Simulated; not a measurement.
```sh
dft run in.yaml --threads 2 --pin off --events-out ev --progress --plain --max-ram 4352MiB
```

```yaml
crystal:
  periodic: [false, false, false]
  atoms:
    - {symbol: C, position_ang: [-1.885383, -0.176560, -0.970001]}
    - {symbol: C, position_ang: [0.273967, -0.886162, 0.195554]}
    - {symbol: O, position_ang: [-0.839041, -0.400809, -0.464843]}
    - {symbol: S, position_ang: [1.479623, 0.413247, 0.160209]}
    - {symbol: H, position_ang: [1.161562, 1.237096, 1.215549]}
basis:
  gaussian: {orbitals: "def2-TZVPPD.json"}
total_charge: -1
hamiltonian: {xc: pbe0, dispersion: d4}
output: {orbitals: {seedname: orbitals}}
```

Work out the structure from the coordinates.

Formula C₂HOS⁻. This geometry has C1 symmetry. Coordination, clear cases only: 1 C bent; 1 S bent.

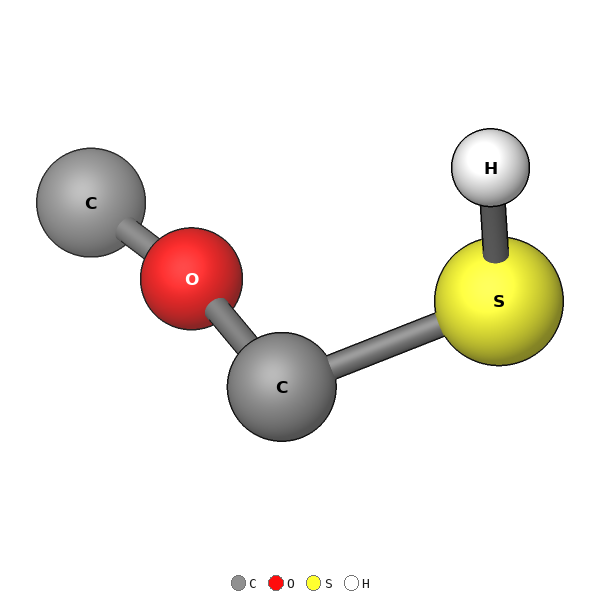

Cost: the PBE0-D4/def2-TZVPPD run behind this (5 atoms in its input) took 2.6 s of wall time on 2 threads of Arm Neoverse V1. The host was shared, and the program was a development build.
